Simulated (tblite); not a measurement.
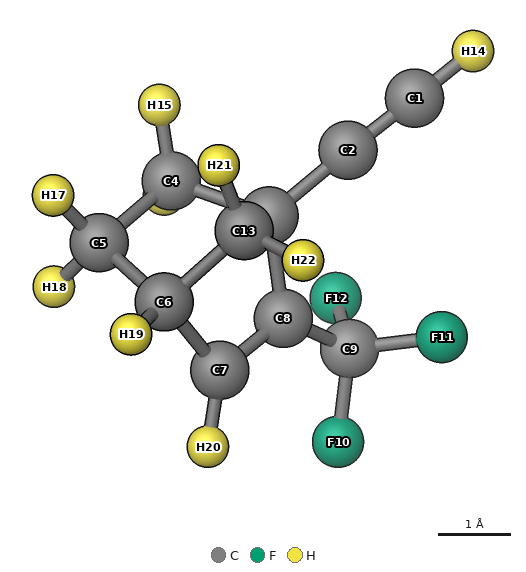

Starting structure of C$_{10}$H$_{9}$F$_{3}$. The picture is a ball-and-stick view, seen at a tilt.

All numbers below come from tblite 0.8.0, GFN2-xTB geometry optimisation, gas phase.

```xyz
22

C     1.1998    2.9660   -0.3541
C     0.6503    1.9048   -0.2480
C     0.0170    0.6014   -0.0974
C    -0.7517    0.1093   -1.3590
C    -1.7154   -0.9663   -0.7510
C    -1.3902   -0.9251    0.7459
C     0.0198   -1.4486    0.9250
C     0.8675   -0.5253    0.4225
C     2.3367   -0.5804    0.2526
F     2.8379   -1.7865    0.6120
F     2.9628    0.3469    1.0100
F     2.6985   -0.3701   -1.0344
C    -1.1155    0.5684    0.9610
H     1.6778    3.9133   -0.4561
H    -1.3298    0.9108   -1.8293
H    -0.0867   -0.3310   -2.0923
H    -2.7532   -0.6679   -0.9372
H    -1.5503   -1.9575   -1.2026
H    -2.1311   -1.3560    1.4208
H     0.2917   -2.4170    1.3371
H    -1.9717    1.2101    0.7063
H    -0.7745    0.8203    1.9675
```

**What does the optimiser find from here?**

H16 moves most after the best rigid fit: 0.088 Å. Largest moves by element: H 0.088 Å, C 0.075 Å, F 0.047 Å. Some distances before and after: C4–C5 1.567 → 1.538 Å, C7–C8 1.350 → 1.331 Å, C2–C3 1.457 → 1.438 Å, C1–H14 1.066 → 1.049 Å. Bond angles that change, for instance: C4–C3–C8 108.8° → 104.6°, C2–C3–C13 114.0° → 117.9°, C13–C6–H19 114.8° → 117.6°. Over 38 geometry steps the energy falls by 2.76 kcal/mol. The run took 0.23 s on 2 threads of AMD EPYC 9R45 96-Core Processor (shared host).

The structure at the end:

```xyz
22

C     1.2191    2.9572   -0.3847
C     0.6532    1.9135   -0.2344
C    -0.0183    0.6538   -0.0579
C    -0.7420    0.1083   -1.3234
C    -1.6838   -0.9629   -0.7480
C    -1.3842   -0.9181    0.7717
C     0.0191   -1.4383    0.9128
C     0.8352   -0.5075    0.4249
C     2.3071   -0.5813    0.2396
F     2.8036   -1.7841    0.5801
F     2.9779    0.3229    0.9768
F     2.6754   -0.3698   -1.0383
C    -1.1586    0.5833    0.9759
H     1.7162    3.8716   -0.5117
H    -1.2918    0.9159   -1.8046
H    -0.0272   -0.2943   -2.0391
H    -2.7282   -0.7102   -0.9261
H    -1.4937   -1.9518   -1.1626
H    -2.1328   -1.4036    1.3916
H     0.2833   -2.4167    1.2708
H    -2.0150    1.1966    0.7049
H    -0.8248    0.8353    1.9810
```

The end point in the same view:

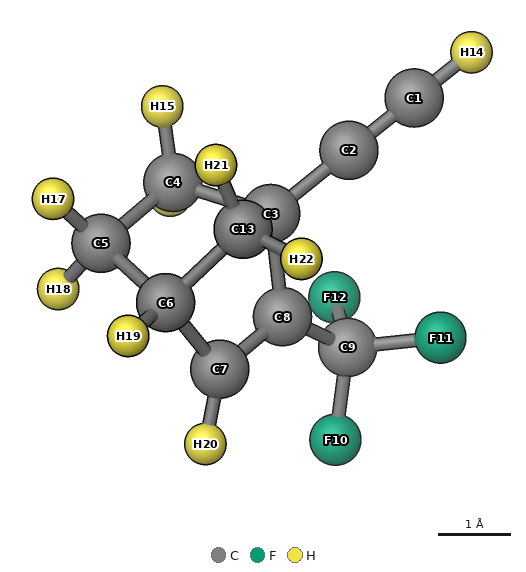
